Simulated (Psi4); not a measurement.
# Single-point calculation, with input and output: CF3 (charge +1)

- system: CF3, charge +1
- method: TPSS/def2-QZVPPD, RKS (Psi4 1.11)

The geometry comes from this level: PBE0-D4/def2-TZVP.

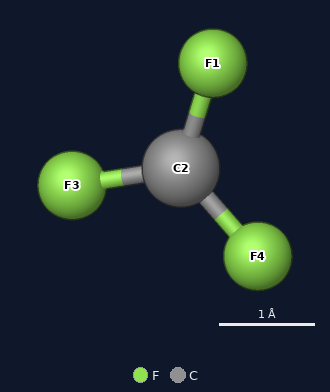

*The input geometry (ball-and-stick view, seen at a tilt; atoms are numbered from 1 in the order of the input).*

**Input file (run.py)**
```python
import psi4

psi4.set_memory('1600 MB')
psi4.set_num_threads(1)
psi4.core.set_output_file('cf3.out', False)

geom = psi4.geometry("""
1 1
F      0.698600    -0.114600     1.005400
C      0.000000     0.000000     0.000000
F     -0.609500    -0.973400    -0.439400
F     -0.089000     1.088000    -0.566000
symmetry c1
""")

psi4.set_options(dict(reference='rks', puream=True, scf_type='df', dft_radial_points=99, dft_spherical_points=590))

energy_value, wavefunction = psi4.energy('tpss/def2-QZVPPD', molecule=geom, return_wfn=True)
print(f'tpss/def2-QZVPPD energy: {energy_value:.10f} Eh')
for k, v in sorted(psi4.core.scalar_variables().items()):
    print(f'{k:45s} {v:18.10f}')
```

Run as:
```bash
python run.py
```

**Output**
```
=> Loading Basis Set <=

    Name: DEF2-QZVPPD
    Role: ORBITAL
    Keyword: BASIS

         ---------------------------------------------------------
                                   SCF
                              RKS Reference
                        1 Threads,   1525 MiB Core
         ---------------------------------------------------------

  ==> Geometry <==

    Molecular point group: c1
    Full point group: C1

    Geometry (in Angstrom), charge = 1, multiplicity = 1:

       Center              X                  Y                   Z               Mass
    ------------   -----------------  -----------------  -----------------  -----------------
         F            0.698572464171    -0.114600000000     1.005400000000    18.998403162730
         C           -0.000027535829    -0.000000000000     0.000000000000    12.000000000000
         F           -0.609527535829    -0.973400000000    -0.439400000000    18.998403162730
         F           -0.089027535829     1.088000000000    -0.566000000000    18.998403162730

  Running in c1 symmetry.

  Rotational constants: A =      0.39125  B =      0.39120  C =      0.19561 [cm^-1]
  Rotational constants: A =  11729.33360  B =  11727.96025  C =   5864.32344 [MHz]
  Nuclear repulsion =  130.092792016670501

  Charge       = 1
  Multiplicity = 1
  Electrons    = 32
  Nalpha       = 16
  Nbeta        = 16

  ==> Algorithm <==

  SCF Algorithm Type is DF.
  DIIS enabled.
  MOM disabled.
  Fractional occupation disabled.
  Guess Type is SAD.
  Energy threshold   = 1.00e-06
  Density threshold  = 1.00e-06
  Integral threshold = 1.00e-12

  ==> Primary Basis <==

  Basis Set: DEF2-QZVPPD
    Blend: DEF2-QZVPPD
    Number of shells: 79
    Number of basis functions: 261
    Number of Cartesian functions: 325
    Spherical Harmonics?: true
    Max angular momentum: 4

  ==> DFT Potential <==

   => LibXC <=

    Version 7.1.2

   => Composite Functional: TPSS <=

    TPSS Meta-GGA XC Functional

    Deriv               =              1
    GGA                 =           TRUE
    Meta                =           TRUE

    Exchange Hybrid     =          FALSE
    MP2 Hybrid          =          FALSE

   => Exchange Functionals <=

    1.0000   XC_MGGA_X_TPSS

   => Correlation Functionals <=

    1.0000   XC_MGGA_C_TPSS

   => LibXC Density Thresholds  <==

    XC_MGGA_C_TPSS:  1.00E-15
    XC_MGGA_X_TPSS:  1.00E-15

   => Molecular Quadrature <=

    Radial Scheme          =       TREUTLER
    Pruning Scheme         =           NONE
    Nuclear Scheme         =       TREUTLER

    Blocking Scheme        =         OCTREE
    BS radius alpha        =              1
    Pruning alpha          =              1
    Radial Points          =             99
    Spherical Points       =            590
    Total Points           =         228422
    Total Blocks           =           1722
    Max Points             =            256
    Max Functions          =            253
    Weights Tolerance      =       1.00E-15

   => Loading Basis Set <=

    Name: (DEF2-QZVPPD AUX)
    Role: JKFIT
    Keyword: DF_BASIS_SCF

  ==> Integral Setup <==

  DFHelper Memory: AOs need 0.168 GiB; user supplied 0.168 GiB.
  SCF_SUBTYPE=INCORE selected. In-core MEM_DF algorithm will be used.
  Using in-core AOs.

  ==> MemDFJK: Density-Fitted J/K Matrices <==

    J tasked:                   Yes
    K tasked:                    No
    wK tasked:                   No
    Memory [MiB]:               171
    Algorithm:                 Core
    Schwarz Cutoff:           1E-12
    Mask sparsity (%):       1.7351
    Fitting Condition:        1E-10

   => Auxiliary Basis Set <=

  Basis Set: (DEF2-QZVPPD AUX)
    Blend: DEF2-UNIVERSAL-JKFIT
    Number of shells: 100
    Number of basis functions: 306
    Number of Cartesian functions: 368
    Spherical Harmonics?: true
    Max angular momentum: 4

  Cached 25.0% of DFT collocation blocks in 0.835 [GiB].

  Minimum eigenvalue in the overlap matrix is 6.7187502062E-05.
  Reciprocal condition number of the overlap matrix is 7.3786198497E-06.
    Using symmetric orthogonalization.

  ==> Pre-Iterations <==

  SCF Guess: Superposition of Atomic Densities via on-the-fly atomic UHF (no occupation information).

   -------------------------
    Irrep   Nso     Nmo
   -------------------------
     A        261     261
   -------------------------
    Total     261     261
   -------------------------

  ==> Iterations <==

                           Total Energy        Delta E     RMS |[F,P]|

   @DF-RKS iter SAD:  -337.88793067723083   -3.37888e+02   0.00000e+00
   @DF-RKS iter   1:  -337.39488859001710    4.93042e-01   1.48485e-03 ADIIS/DIIS
   @DF-RKS iter   2:  -337.30251719719411    9.23714e-02   2.60959e-03 ADIIS/DIIS
   @DF-RKS iter   3:  -337.43095088371120   -1.28434e-01   1.63950e-04 ADIIS/DIIS
   @DF-RKS iter   4:  -337.43156644806299   -6.15564e-04   3.32898e-05 DIIS
   @DF-RKS iter   5:  -337.43159207757441   -2.56295e-05   3.86759e-06 DIIS
   @DF-RKS iter   6:  -337.43159232349035   -2.45916e-07   3.75799e-07 DIIS
  Energy and wave function converged.

  ==> Post-Iterations <==

   Electrons on quadrature grid:
      Ntotal   =   31.9999998633 ; deviation = -1.367e-07

    Orbital Energies [Eh]
    ---------------------

    Doubly Occupied:

       1A    -24.831468     2A    -24.831461     3A    -24.831457
       4A    -10.635581     5A     -1.653706     6A     -1.566776
       7A     -1.566772     8A     -0.991796     9A     -0.926580
      10A     -0.926576    11A     -0.893382    12A     -0.774836
      13A     -0.774827    14A     -0.764787    15A     -0.764785
      16A     -0.721714

    Virtual:

      17A     -0.420711    18A     -0.275197    19A     -0.132147
      20A     -0.131974    21A     -0.131970    22A     -0.129227
      23A     -0.073163    24A     -0.073161    25A     -0.061024
      26A     -0.060691    27A     -0.060691    28A     -0.025851
      29A     -0.025830    30A      0.010007    31A      0.012584
      32A      0.043503    33A      0.046828    34A      0.046830
      35A      0.049664    36A      0.049669    37A      0.058947
      38A      0.083432    39A      0.083433    40A      0.107664
      41A      0.107667    42A      0.155645    43A      0.213810
      44A      0.213816    45A      0.240040    46A      0.285469
      47A      0.289352    48A      0.289359    49A      0.296769
      50A      0.346782    51A      0.350577    52A      0.350583
      53A      0.356798    54A      0.356799    55A      0.400899
      56A      0.400912    57A      0.408580    58A      0.430426
      59A      0.430427    60A      0.450765    61A      0.472725
      62A      0.472728    63A      0.497245    64A      0.497247
      65A      0.502223    66A      0.679527    67A      0.696335
      68A      0.702175    69A      0.703713    70A      0.703715
      71A      0.748789    72A      0.748792    73A      0.860540
      74A      0.860553    75A      0.947476    76A      1.224255
      77A      1.224279    78A      1.247228    79A      1.247259
      80A      1.314062    81A      1.372420    82A      1.399729
      83A      1.424036    84A      1.424069    85A      1.425874
      86A      1.462594    87A      1.462609    88A      1.514380
      89A      1.540445    90A      1.540476    91A      1.548985
      92A      1.548993    93A      1.557594    94A      1.609182
      95A      1.609198    96A      1.614373    97A      1.631588
      98A      1.815376    99A      1.815401   100A      1.918146
     101A      1.928330   102A      1.928347   103A      1.973590
     104A      2.041426   105A      2.041443   106A      2.258941
     107A      2.259005   108A      2.330709   109A      2.330719
     110A      2.536993   111A      2.537049   112A      2.714171
     113A      2.730271   114A      2.737919   115A      2.911869
     116A      3.429528   117A      3.429538   118A      3.597441
     119A      3.739236   120A      3.739251   121A      3.739493
     122A      3.739518   123A      3.767516   124A      3.817844
     125A      3.884753   126A      4.102784   127A      4.102812
     128A      4.140398   129A      4.140418   130A      4.180085
     131A      4.188673   132A      4.188706   133A      4.476101
     134A      4.507599   135A      4.507632   136A      4.611224
     137A      4.611332   138A      4.614535   139A      4.768049
     140A      4.843140   141A      4.948535   142A      4.948566
     143A      4.992526   144A      5.070438   145A      5.070493
     146A      5.091554   147A      5.091609   148A      5.116388
     149A      5.116433   150A      5.214705   151A      5.335126
     152A      5.335133   153A      5.391170   154A      5.391196
     155A      5.416927   156A      5.502662   157A      5.506231
     158A      5.604233   159A      5.604263   160A      5.757141
     161A      5.757193   162A      5.821248   163A      5.821274
     164A      5.827044   165A      5.827082   166A      5.914229
     167A      5.914241   168A      5.948912   169A      6.014563
     170A      6.075139   171A      6.127818   172A      6.166349
     173A      6.166373   174A      6.166844   175A      6.410029
     176A      6.868485   177A      6.868511   178A      7.175138
     179A      7.241608   180A      7.287193   181A      7.287256
     182A      7.538365   183A      7.662380   184A      7.662626
     185A      9.624729   186A      9.624874   187A      9.842553
     188A     11.065195   189A     11.065200   190A     11.072562
     191A     11.073442   192A     11.073449   193A     11.079913
     194A     11.080688   195A     11.080691   196A     11.121249
     197A     11.215849   198A     11.230177   199A     11.230205
     200A     11.389117   201A     11.389170   202A     11.397994
     203A     11.398036   204A     11.663763   205A     11.765364
     206A     11.765380   207A     11.982918   208A     11.982978
     209A     12.169328   210A     12.226433   211A     12.430107
     212A     12.471025   213A     12.736939   214A     12.737018
     215A     14.173395   216A     14.173414   217A     14.217084
     218A     14.217113   219A     14.220724   220A     14.240517
     221A     14.518229   222A     14.518259   223A     14.577865
     224A     14.617715   225A     14.617792   226A     14.714511
     227A     14.796775   228A     14.796796   229A     14.939619
     230A     15.313860   231A     15.346703   232A     15.346707
     233A     15.427439   234A     15.427463   235A     15.522584
     236A     15.581772   237A     15.581805   238A     15.592923
     239A     15.645213   240A     15.786773   241A     15.786816
     242A     15.814015   243A     15.814040   244A     15.845983
     245A     15.905839   246A     16.144729   247A     16.144854
     248A     16.472536   249A     16.504362   250A     16.504462
     251A     16.862000   252A     16.862029   253A     16.881205
     254A     27.803567   255A     54.266416   256A     54.339718
     257A     54.339761   258A    148.431480   259A    287.264481
     260A    287.365597   261A    287.365617

    Final Occupation by Irrep:
              A
    DOCC [    16 ]
    NA   [    16 ]
    NB   [    16 ]

  @DF-RKS Final Energy:  -337.43159232349035

   => Energetics <=

    Nuclear Repulsion Energy =            130.0927920166705007
    One-Electron Energy =                -715.1749101044999861
    Two-Electron Energy =                 284.1707117901942183
    DFT Exchange-Correlation Energy =     -36.5201860258550894
    Empirical Dispersion Energy =           0.0000000000000000
    VV10 Nonlocal Energy =                  0.0000000000000000
    Total Energy =                       -337.4315923234903494

Computation Completed

Properties will be evaluated at   0.000000,   0.000000,   0.000000 [a0]

Properties computed using the SCF density matrix

 Multipole Moments:

 ------------------------------------------------------------------------------------
     Multipole            Electronic (a.u.)      Nuclear  (a.u.)        Total (a.u.)
 ------------------------------------------------------------------------------------

 L = 1.  Multiply by 2.5417464519 to convert [e a0] to [Debye]
 Dipole X            :         -0.0000187           -0.0000164           -0.0000351
 Dipole Y            :          0.0000394            0.0000000            0.0000394
 Dipole Z            :         -0.0000018            0.0000000           -0.0000018
 Magnitude           :                                                    0.0000529

 ------------------------------------------------------------------------------------

	total time  =         48 seconds =       0.80 minutes
```

**Standard output**
```
tpss/def2-QZVPPD energy: -337.4315923235 Eh
CURRENT ENERGY                                   -337.4315923235
CURRENT REFERENCE ENERGY                         -337.4315923235
DD SOLVATION ENERGY                                 0.0000000000
DFT FUNCTIONAL TOTAL ENERGY                      -337.4315923235
DFT TOTAL ENERGY                                 -337.4315923235
DFT VV10 ENERGY                                     0.0000000000
DFT XC ENERGY                                     -36.5201860259
GRID ELECTRONS ALPHA                               15.9999999317
GRID ELECTRONS BETA                                15.9999999317
GRID ELECTRONS TOTAL                               31.9999998633
NUCLEAR REPULSION ENERGY                          130.0927920167
ONE-ELECTRON ENERGY                              -715.1749101045
PCM POLARIZATION ENERGY                             0.0000000000
PE ENERGY                                           0.0000000000
SCF ITERATION ENERGY                             -337.4315923235
SCF ITERATIONS                                      6.0000000000
SCF TOTAL ENERGY                                 -337.4315923235
TWO-ELECTRON ENERGY                               284.1707117902
XC GRID RADIAL POINTS                              99.0000000000
XC GRID SPHERICAL POINTS                          590.0000000000
XC GRID TOTAL POINTS                           228422.0000000000
```

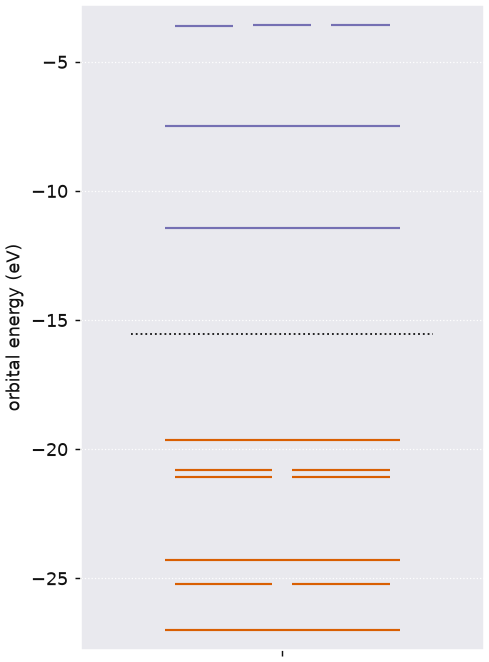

*Orbital energies near the frontier; the dotted line parts filled from empty levels, and levels within 0.02 eV of each other stand side by side.*

Highest filled −19.64 eV, lowest empty −11.45 eV, 8.19 eV apart.

**Summary**

| quantity | value |
| --- | --- |
| outcome | converged |
| total energy | −337.431592 hartree |
| basis functions | 261 |
| HOMO | −19.64 eV |
| LUMO | −11.45 eV |
| hardware | 1 thread of AMD EPYC (Zen 3), 24 GiB of memory available, shared host |
| wall time | 49 s |
| peak memory | 1.2 GiB |
